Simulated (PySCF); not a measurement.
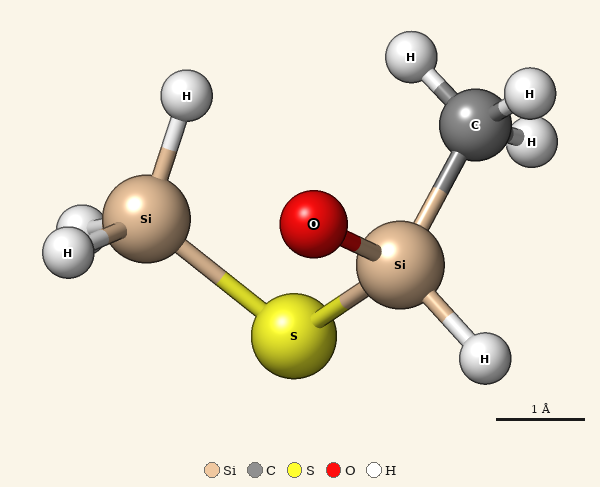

Figure 1. The input geometry (ball-and-stick view, seen at a tilt). Bond lengths as drawn: C–H 1.10 Å, C–Si 1.87 Å, H–Si 1.49 Å, O–Si 1.68 Å and S–Si 2.14 to 2.16 Å.

## EPR calculation of CH$_{7}$OSSi$_{2}$

- system: CH$_{7}$OSSi$_{2}$, multiplicity 2, SMILES C[SiH]([O])S[SiH3]
- method: UKS B3LYP, IGLO-III on C O S Si, pcH-1 on H, non-relativistic, mean-field spin-orbit, GIAO (PySCF 2.14.0)

## Input file
```
{"job": {"kind": "epr"}, "charge": 0, "multiplicity": 2}
Si    -0.849859     0.640034    -0.716020
C     -1.758937    -0.695162     0.230534
S      1.015921    -0.003711    -1.551921
Si     2.198078     0.013067     0.255674
O     -0.550774     1.793373     0.471172
H     -1.655679     1.165228    -1.853177
H     -2.715532    -0.315344     0.618958
H     -1.957125    -1.531469    -0.458175
H     -1.151294    -1.062372     1.069624
H      3.389100    -0.827972    -0.053757
H      2.635398     1.389523     0.615708
H      1.439802    -0.593293     1.388669
```

The first line tells a small driver script what to run in PySCF; the rest is the geometry in Å.

Machine: 1 CPU thread, shared host.

Launched with:
```bash
OMP_NUM_THREADS=1 python <driver script> task.json out
```

## The program's output
```
UKS, coarse grid
  cycle   1  E = -1094.48407472  |g| = 8.71e-01
  cycle   2  E = -1085.16197220  |g| = 2.64e+00
  cycle   3  E = -1094.67170748  |g| = 4.58e-01
  cycle   4  E = -1094.73807558  |g| = 4.96e-01
  cycle   5  E = -1094.83359842  |g| = 2.83e-01
  cycle   6  E = -1094.85911055  |g| = 1.90e-01
  cycle   7  E = -1094.87850419  |g| = 5.94e-02
  cycle   8  E = -1094.88052838  |g| = 1.28e-02
  cycle   9  E = -1094.88070514  |g| = 6.35e-03
  cycle  10  E = -1094.88079550  |g| = 3.89e-03
  cycle  11  E = -1094.88087498  |g| = 3.44e-03
  cycle  12  E = -1094.88103425  |g| = 3.10e-03
  cycle  13  E = -1094.88134212  |g| = 2.76e-03
  cycle  14  E = -1094.88151637  |g| = 2.61e-03
  cycle  15  E = -1094.88151476  |g| = 1.98e-03
  cycle  16  E = -1094.88170138  |g| = 2.67e-03
  cycle  17  E = -1094.88171894  |g| = 2.48e-03
  cycle  18  E = -1094.88171878  |g| = 9.81e-04
UKS, final grid
  cycle   1  E = -1094.88182148  |g| = 8.39e-04
  cycle   2  E = -1094.88182268  |g| = 1.08e-03
  cycle   3  E = -1094.88182361  |g| = 4.03e-04
  cycle   4  E = -1094.88182474  |g| = 4.14e-04
  cycle   5  E = -1094.88182713  |g| = 3.31e-04
  cycle   6  E = -1094.88183100  |g| = 2.48e-04
  cycle   7  E = -1094.88183361  |g| = 1.49e-04
  cycle   8  E = -1094.88183378  |g| = 6.29e-05
  cycle   9  E = -1094.88183381  |g| = 3.91e-05
  cycle  10  E = -1094.88183382  |g| = 1.97e-05
E = -1094.88183382 Eh   <S^2> = 0.7541 (exact 0.7500)
g shifts (ppm)      1          2          3
  rmc          -284       -284       -284
  gc            -16         50         52
  oz_so         897      10927      40176
  total         597      10693      39945
hyperfine (MHz)  atom isotope    a_iso     a_fc   dipolar eigenvalues
    0  29Si      47.45      47.45     -2.34     -0.59      2.92
    1   13C      34.46      34.46     -7.08     -7.02     14.09
    2   33S      -2.29      -2.29     -5.45     -5.20     10.65
    3  29Si      -0.38      -0.38     -0.74      0.14      0.60
    4   17O     -37.90     -37.90   -252.71    125.20    127.51
    5    1H      13.74      13.74     -3.33     -3.05      6.38
    6    1H      -5.49      -5.49     -5.18     -1.29      6.47
    7    1H      30.79      30.79     -4.07     -1.43      5.50
    8    1H      -5.14      -5.14     -5.12     -0.97      6.10
    9    1H       0.17       0.17     -0.78     -0.62      1.41
   10    1H      -0.39      -0.39     -2.17     -1.98      4.15
   11    1H       0.68       0.68     -1.94     -1.89      3.83
```

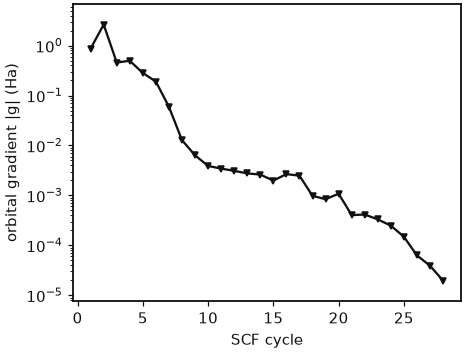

Figure 2. Convergence of the self-consistent field: orbital gradient |g| against the SCF cycle. All cycles printed in the log are drawn one after another.

## Results in brief

| quantity | value |
| --- | --- |
| outcome | converged |
| total energy | −1094.881834 hartree |
| ⟨S²⟩ | 0.754 |
| isotropic g | 2.0194 |
| wall time | 79 s |
| peak memory | 0.95 GiB |

Checks after the run noted: orbitally degenerate or nearly so: second-order g, spin-orbit hyperfine and D do not apply.

Hardware used: one thread of Arm Neoverse V1. The machine was shared with other jobs.
